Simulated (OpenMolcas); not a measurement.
**Excited-state calculation, with input and output: ZnH2 (part 1 of 4)**

The run: excited-state calculation of ZnH2, SMILES [ZnH2]. Method and program: CASPT2/ANO-S-VDZP, PCM solvent cyclohexane (OpenMolcas 26.06).

The geometry comes from this level: PBE0-D4/def2-TZVP.

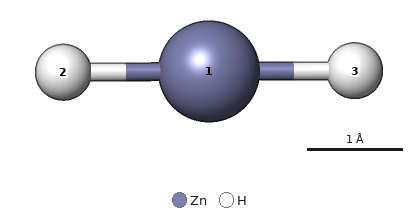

*The structure (ball-and-stick view, seen on its broad side; atoms are numbered from 1 in the order of the input). Sticks mark near contacts.*

## Input
```
* H2Zn CASPT2

&gateway
 basisset
 Zn.ANO-S-VDZP....
 Zn1 -0.003700 -0.021600 -0.004400 angstrom
 End of Basis
 basisset
 H.ANO-S-VDZP....
 H2 0.590600 1.324200 0.465500 angstrom
 H3 -0.597900 -1.367400 -0.474400 angstrom
 End of Basis
 rf-input
 PCM-Model
 Solvent=cyclohexane
 End of RF-Input

&seward

&rasscf
 fileorb=$CurrDir/step2.RasOrb
 spin=1
 nactel=6 0 0
 inactive=13
 ras2=5
 ciroot=4 4 1
 orblisting=Nothing
 rfroot=1

&caspt2
 xmultistate=all
 ipea=0.25
 shift=0.1
 rfpert
```

Hardware: 1 thread of Arm Neoverse V2, 24 GiB of memory available, shared host.

Launch command:
```bash
export MOLCAS_MEM=1860
pymolcas step13.input > step13.log
```

## Output
```
--- Start Module: gateway ---

                                              &GATEWAY

                       available to each process: 1.9 GB of memory, 1 thread

++    Symmetry information:
      ---------------------

                    Character Table for C1

                             E
                    a        1  x, y, xy, Rz, z, xz, Ry, yz, Rx, I
--

++    Basis set information:
      ----------------------

      Basis set label: ZN.ANO-S...5S4P2D1F.

      Electronic valence basis set:
      ------------------
      Associated Effective Charge  30.000000 au
      Associated Actual Charge     30.000000 au
      Nuclear Model: Point charge

      Shell  nPrim  nBasis  Cartesian Spherical Contaminant
         s      17       5        X
         p      12       4        X
         d       9       2                 X
         f       4       1                 X

      Basis set label: H.ANO-S...2S1P.

      Electronic valence basis set:
      ------------------
      Associated Effective Charge   1.000000 au
      Associated Actual Charge      1.000000 au
      Nuclear Model: Point charge

      Shell  nPrim  nBasis  Cartesian Spherical Contaminant
         s       7       2        X
         p       3       1        X
--

++    Molecular structure info:
      -------------------------

                    ************************************************
                    **** Cartesian Coordinates / bohr, angstrom ****
                    ************************************************

     Center  Label                x              y              z                     x              y              z
        1      ZN1             -0.006992      -0.040818      -0.008315             -0.003700      -0.021600      -0.004400
        2      H2               1.116072       2.502375       0.879668              0.590600       1.324200       0.465500
        3      H3              -1.129867      -2.584012      -0.896486             -0.597900      -1.367400      -0.474400

                    ***************************************
                    *    InterNuclear Distances / bohr    *
                    ***************************************

               1 ZN1           2 H2            3 H3
    1 ZN1      0.000000
    2 H2       2.918496        0.000000
    3 H3       2.918481        5.836977        0.000000

                    *******************************************
                    *    InterNuclear Distances / angstrom    *
                    *******************************************

               1 ZN1           2 H2            3 H3
    1 ZN1      0.000000
    2 H2       1.544402        0.000000
    3 H3       1.544393        3.088795        0.000000

                    **************************************
                    *    Valence Bond Angles / degree    *
                    **************************************
                          Atom centers                 Phi
                      2 H2       1 ZN1      3 H3       179.99
--

            Nuclear Potential Energy             20.72990973 au

--- Stop Module: gateway /rc=_RC_ALL_IS_WELL_ ---

--- Start Module: seward ---

                                              &SEWARD

                       available to each process: 1.9 GB of memory, 1 thread

               SEWARD will generate:
                  Multipole Moment integrals up to order  2
                  Kinetic Energy integrals
                  Nuclear Attraction integrals (point charge)
                  One-Electron Hamiltonian integrals
                  Velocity integrals
                  Reaction Field integrals (PCM)
                  Orbital angular momentum around ( -0.0070  -0.0408  -0.0083 )
                  Velocity quadrupole around ( -0.0070  -0.0408  -0.0083 )
                  Two-Electron Repulsion integrals

                   Integrals are discarded if absolute value <: 1.00E-14
                   Integral cutoff threshold is set to       <: 1.00E-16

            Nuclear Potential Energy             20.72990973 au

      Basis set specifications :
      Symmetry species         a
      Basis functions           44

--- Stop Module: seward /rc=_RC_ALL_IS_WELL_ ---
--- Module seward spent 1 second ---

--- Start Module: rasscf ---

                                              &RASSCF

                       available to each process: 1.9 GB of memory, 1 thread

      Header of the ONEINT file:
      --------------------------

      OrdInt status: non-squared

      Cartesian coordinates in angstrom:
      -----------------------------------------------------
      No.  Label        X            Y            Z
      -----------------------------------------------------
       1   ZN1       -0.00370000  -0.02160000  -0.00440000
       2   H2         0.59060000   1.32420000   0.46550000
       3   H3        -0.59790000  -1.36740000  -0.47440000
      -----------------------------------------------------
      Nuclear repulsion energy =   20.72990973

++    Wave function specifications:
      -----------------------------

      Number of closed shell electrons          26
      Number of electrons in active shells       6
      Max number of holes in RAS1 space          0
      Max nr of electrons in RAS3 space          0
      Number of inactive orbitals               13
      Number of active orbitals                  5
      Number of secondary orbitals              26
      Spin quantum number                      0.0
      State symmetry                             1
--

++    Orbital specifications:
      -----------------------

      Symmetry species                           1
                                                 a
      Frozen orbitals                            0
      Inactive orbitals                         13
      Active orbitals                            5
      RAS1 orbitals                              0
      RAS2 orbitals                              5
      RAS3 orbitals                              0
      Secondary orbitals                        26
      Deleted orbitals                           0
      Number of basis functions                 44
--

++    CI expansion specifications:
      ----------------------------

      Number of CSFs                            50
      Number of spin combinations               55
      Number of determinants                   100
      Number of root(s) required                 4
      Root chosen for geometry opt.              4
      CI roots used                              1     2     3     4
      weights                                0.250 0.250 0.250 0.250
      highest root included in the CI            4
      max. size of the explicit Hamiltonian     50
--

++    Optimization specifications:
      ----------------------------

      RASSCF algorithm: Conventional
      Maximum number of macro iterations       200
      Maximum number of SX iterations          100
      Threshold for RASSCF energy            1.000E-08
      Threshold for max MO rotation          1.000E-01
      Threshold for max BLB element          1.000E-04
      Level shift parameter                  5.000E-01
      Make Quasi-Newton update

      Polarizable Continuum Model (PCM) activated
      Solvent: cyclohexane
      Version: Dielectric
      Average area for surface element on the cavity boundary: 0.4000 angstrom^2
      Minimum radius for added spheres: 0.2000 angstrom
      Calculation type: equilibrium

      Reaction field from state:            1
--

      The MO-coefficients are taken from the file:
      step2.RasOrb
      Title: RASSCF average (pseudo-natural) orbitals

      Total molecular charge    0.00

      ************************************************************************************************************************
      *                                            Wave function control section                                             *
      ************************************************************************************************************************

                                         RASSCF iterations: Energy and convergence statistics
                                         ----------------------------------------------------

          iter iter root      energy       change     param      element    value   shift minimum  type update hh:mm:ss
 Nr of preliminary CI iterations:   1
      Total energies have been shifted. Add                -1000.00 au
        1   1    5    0  -778.69091926    0.00E+00   3.78E-03   16  28 1  4.66E-03*  0.22   0.00    SX    NO    0:00:00
        2   1    4    0  -778.69102074   -1.01E-04*  2.76E-03   15  22 1  1.43E-03*  0.22   0.00    SX    NO    0:00:00
        3   1    4    0  -778.69103345   -1.27E-05*  1.97E-03   18  20 1 -6.37E-04*  0.22   0.00    SX    NO    0:00:00
        4   1    4    0  -778.69103543   -1.98E-06* -1.39E-03   18  20 1 -4.50E-04*  0.22   0.00    SX    NO    0:00:00
        5   1    4    0  -778.69103544   -1.11E-08* -3.25E-03   18  20 1 -3.17E-04*  0.22   0.24    QN   YES    0:00:00
        6   1    4    0  -778.69103676   -1.32E-06* -3.13E-04   12  30 1 -2.48E-04*  0.22   0.99    QN   YES    0:00:00
        7   1    4    0  -778.69103357    3.19E-06* -2.18E-04   12  30 1  2.14E-04*  0.22   0.01    LS   YES    0:00:00
        8   1    4    0  -778.69103400   -4.35E-07*  2.21E-04   12  30 1 -9.81E-05   0.22   0.99    QN   YES    0:00:00
        9   1    3    0  -778.69103321    7.95E-07*  1.54E-04   11  33 1 -1.97E-05   0.22   0.00    LS   YES    0:00:00
       10   1    4    0  -778.69103381   -6.08E-07* -3.42E-04   12  30 1 -5.77E-05   0.22   1.00    QN   YES    0:00:00
       11   1    3    0  -778.69103301    8.02E-07* -2.39E-04   12  30 1  1.04E-05   0.22   0.00    LS   YES    0:00:00
       12   1    3    0  -778.69103364   -6.29E-07* -3.97E-04   12  30 1 -3.75E-05   0.22  -0.50    QN   YES    0:00:00
       13   1    3    0  -778.69103301    6.34E-07* -2.77E-04   12  30 1  7.46E-06   0.22   0.00    LS   YES    0:00:00
       14   1    3    0  -778.69103349   -4.81E-07* -4.29E-04   12  30 1 -2.42E-05   0.22  -0.50    QN   YES    0:00:00
       15   1    3    0  -778.69103302    4.63E-07* -3.00E-04   12  30 1  7.08E-06   0.22   0.00    LS   YES    0:00:00
       16   1    3    0  -778.69103337   -3.50E-07* -4.52E-04   12  30 1 -1.49E-05   0.22  -0.50    QN   YES    0:00:00
       17   1    3    0  -778.69103304    3.33E-07* -3.16E-04   12  30 1  7.37E-06   0.22   0.00    LS   YES    0:00:00
       18   1    3    0  -778.69103329   -2.52E-07* -4.72E-04   12  30 1 -8.28E-06   0.22  -0.50    QN   YES    0:00:00
       19   1    3    0  -778.69103306    2.38E-07* -3.30E-04   12  30 1  7.64E-06   0.22   0.00    LS   YES    0:00:00
       20   1    3    0  -778.69103324   -1.80E-07* -4.91E-04   18  19 1  4.67E-06   0.22  -0.50    QN   YES    0:00:00
       21   1    3    0  -778.69103307    1.67E-07* -3.43E-04   12  30 1  7.73E-06   0.22   0.00    LS   YES    0:00:00
       22   1    3    0  -778.69103320   -1.27E-07* -5.12E-04   18  19 1  3.48E-06   0.22  -0.50    QN   YES    0:00:00
       23   1    3    0  -778.69103308    1.15E-07* -3.58E-04   12  30 1  7.61E-06   0.22   0.00    LS   YES    0:00:00
       24   1    3    0  -778.69103317   -8.77E-08* -5.40E-04   18  19 1  2.37E-06   0.22  -0.50    QN   YES    0:00:00
       25   1    3    0  -778.69103309    7.61E-08* -3.77E-04   12  30 1  7.28E-06   0.22   0.00    LS   YES    0:00:00
       26   1    3    0  -778.69103315   -5.81E-08* -5.79E-04   12  30 1  3.91E-06   0.22  -0.50    QN   YES    0:00:00
       27   1    3    0  -778.69103310    4.64E-08* -4.04E-04   12  30 1  6.75E-06   0.22   0.00    LS   YES    0:00:00
       28   1    3    0  -778.69103314   -3.55E-08* -6.34E-04   12  30 1  4.90E-06   0.22   1.00    QN   YES    0:00:00
       29   1    3    0  -778.69103312    2.30E-08* -4.42E-04   12  30 1  5.99E-06   0.22   0.00    LS   YES    0:00:00
       30   1    3    0  -778.69103313   -1.77E-08*  7.09E-04   12  30 1  5.38E-06   0.22   1.00    QN   YES    0:00:00
       31   1    3    0  -778.69103313    3.74E-09   2.23E-04   12  30 1  4.97E-06   0.22   0.02    QN   YES    0:00:00
      Convergence after 31 iterations
       32   1    3    0  -778.69103314   -1.37E-08*  2.23E-04   12  30 1  4.22E-06   0.22   0.02    QN   YES    0:00:00

      ************************************************************************************************************************
                                                      Wave function printout:
                       occupation of active orbitals, and spin coupling of open shells (u,d: Spin up or down)
      ************************************************************************************************************************

      Note: transformation to natural orbitals
      has been made, which may change the order of the CSFs.

      printout of CI-coefficients larger than  0.05 for root  1
      energy=   -1778.970872
      conf/sym  11111     Coeff  Weight
             1  22200  -0.99218 0.98442
             3  22020   0.05288 0.00280
             4  22u0d   0.06268 0.00393
            26  20202   0.08379 0.00702

      printout of CI-coefficients larger than  0.05 for root  2
      energy=   -1778.609798
      conf/sym  11111     Coeff  Weight
             7  2u2d0   0.96161 0.92470
            10  2udud   0.21429 0.04592
            11  2uudd   0.13647 0.01862
            14  2u0d2   0.10155 0.01031

      printout of CI-coefficients larger than  0.05 for root  3
      energy=   -1778.597238
      conf/sym  11111     Coeff  Weight
             9  2u20d   0.97883 0.95811
            13  2ud02   0.19072 0.03637

      printout of CI-coefficients larger than  0.05 for root  4
      energy=   -1778.586226
      conf/sym  11111     Coeff  Weight
             1  22200   0.08914 0.00795
             3  22020   0.12193 0.01487
             4  22u0d   0.89749 0.80550
             6  22002  -0.16550 0.02739
            23  20220  -0.06132 0.00376
            25  20u2d   0.05349 0.00286
            26  20202   0.36866 0.13591

      Natural orbitals and occupation numbers for root  1
      sym 1:   1.999405   1.985744   1.991137   0.006247   0.017467

      Natural orbitals and occupation numbers for root  2
      sym 1:   1.999657   1.000131   1.914515   0.999869   0.085828

      Natural orbitals and occupation numbers for root  3
      sym 1:   1.999909   0.983297   1.994822   0.008624   1.013348

      Natural orbitals and occupation numbers for root  4
      sym 1:   1.999098   1.714494   1.029298   0.044783   1.212326

      ************************************************************************************************************************
      *                                                    Final results                                                     *
      ************************************************************************************************************************

++    Final optimization conditions:
      ------------------------------

      Average CI energy                           -1778.69103314
      RASSCF energy for state  4                  -1778.58622554
      Super-CI energy                                -0.00000000
      RASSCF energy change                           -0.00000001
      Max change in MO coefficients              -1.438E-04
      Max non-diagonal density matrix element     2.227E-04
      Maximum BLB matrix element                  4.220E-06
      (orbital pair  12,  30 in symmetry   1)
      Norm of electronic gradient            6.701E-01
--

      Final state energy(ies):
      ------------------------

::    RASSCF root number  1 Total energy:  -1778.97087193
::    RASSCF root number  2 Total energy:  -1778.60979753
::    RASSCF root number  3 Total energy:  -1778.59723757
::    RASSCF root number  4 Total energy:  -1778.58622554
      Von Neumann Entropy (Root   1) =  0.10278

      Mulliken population analysis for root number:  1
      -----------------------------------------------

++    Molecular charges:
      ------------------

      Mulliken charges per centre
      ---------------------------

                ZN1     H2      H3
      Total   29.2070  1.3974  1.3956

      N-E      0.7930 -0.3974 -0.3956

      Total electronic charge=   32.000000

      Total            charge=   -0.000000
--

      Expectation values of various properties for root number:  1
      -----------------------------------------------------------

++    Molecular properties:
      ---------------------

      Charge (e):
                      =   -0.0000
      Dipole Moment (debye):
      Origin of the operator (angstrom)=   -0.0037   -0.0216   -0.0044
                   X= -1.3303E-02               Y= -2.1652E-02               Z=  1.8568E-03           Total=  2.5480E-02
      Quadrupole Moment (debye*angstrom):
      Origin of the operator (angstrom)=   -0.0037   -0.0216   -0.0044
                  XX= -1.6067E+01              XY= -2.9055E+00              XZ= -1.0258E+00              YY= -2.1409E+01
                  YZ= -2.2958E+00              ZZ= -1.5581E+01
      In traceless form (debye*angstrom)
                  XX=  2.4273E+00              XY= -4.3582E+00              XZ= -1.5386E+00              YY= -5.5845E+00
                  YZ= -3.4437E+00              ZZ=  3.1571E+00
--

      LoProp population analysis for root number:  1
      -----------------------------------------------

++    LoProp analysis:
      ----------------

++    Static properties:
      ------------------
```

Run time: the OpenMolcas run behind this (3 atoms in its input) took 8.1 s of wall time on one thread of Arm Neoverse V2. The machine was shared with other jobs.
